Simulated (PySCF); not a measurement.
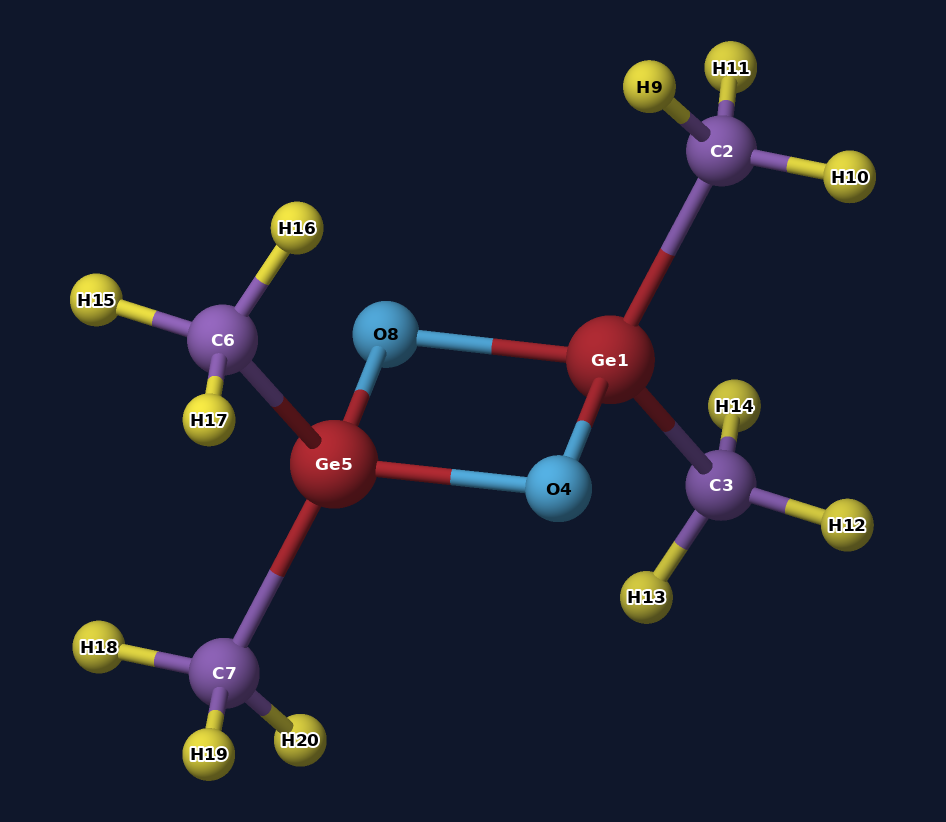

The geometry was computed by an optimisation with PBE0-D3(BJ)/def2-SVP. No frequency run is at hand to confirm it as a minimum. Properties computed with delta-SCF UKS SCAN, pcX-2 on the ionised atom (unc-x2c-TZVPall on a metal), pcseg-1 elsewhere, spin-free X2C (PySCF 2.14.0).

Give the core-electron binding energies (to vacuum) of C2 1s, O4 1s.

| atom | level | binding energy (eV) |
| --- | --- | --- |
| C2 | 1s | 290.2 |
| O4 | 1s | 535.9 |

Time and hardware: the PySCF run behind this (20 atoms in its input) needed 21 s (wall time) on 2 threads of Intel Xeon Platinum 8581C, with a peak memory of 0.94 GiB. The host was shared with other jobs.
